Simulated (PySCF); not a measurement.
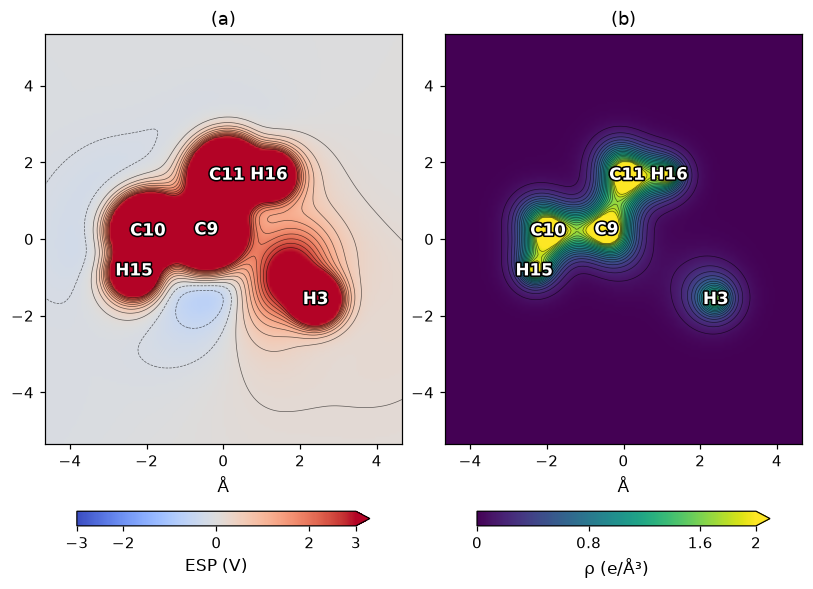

Figure. C4H12OSn. (a) molecular electrostatic potential; (b) electron density on the plane of atoms C9, C11 and H16.

Geometry: PBE0-D3(BJ)/def2-SVP; core potentials replace the inner electrons of Sn.

All numbers below come from wB97X-D/def2-SVPD, SCF density, gas phase, scalar-relativistic core potentials on the heavy atoms in PySCF 2.14.0.

| atom | x (Å) | y (Å) | z (Å) |
| --- | --- | --- | --- |
| Sn | 0.4366 | 1.6884 | 0.5879 |
| H | 0.3594 | 1.6161 | 2.3042 |
| H | 2.0691 | 1.6959 | 0.0426 |
| C | -0.7610 | 3.2598 | -0.2242 |
| H | -1.8014 | 3.1288 | 0.1038 |
| H | -0.7226 | 3.2163 | -1.3211 |
| H | -0.3957 | 4.2393 | 0.1150 |
| O | -0.4022 | 0.0439 | -0.1717 |
| C | 0.2951 | -1.1702 | -0.2918 |
| C | -0.5025 | -2.0595 | -1.2300 |
| C | 0.5131 | -1.8276 | 1.0644 |
| H | 1.2943 | -1.0002 | -0.7518 |
| H | -1.4965 | -2.2598 | -0.8003 |
| H | 0.0064 | -3.0199 | -1.4049 |
| H | -0.6460 | -1.5547 | -2.1963 |
| H | 1.1140 | -1.1842 | 1.7283 |
| H | -0.4565 | -2.0061 | 1.5557 |
| H | 1.0401 | -2.7895 | 0.9679 |

Q: Interpret the plot.

A:
- Atoms in the plane: H and C.
- C–C (1.52 Å): ρ is about 1.7 e/Å³ halfway.
- C–H (1.10 Å): the density is about 1.9 e/Å³ at the midpoint.
- Outside the dense part of the molecule the potential is most negative (−0.7 V) near O8, which lies off the plane.

Cost: the TDDFT wB97X-D/def2-SVPD run behind this (18 atoms in its input) took 2.7 min (wall time) on one thread of AMD EPYC, with a peak memory of 1.1 GiB. The host was shared with other jobs.
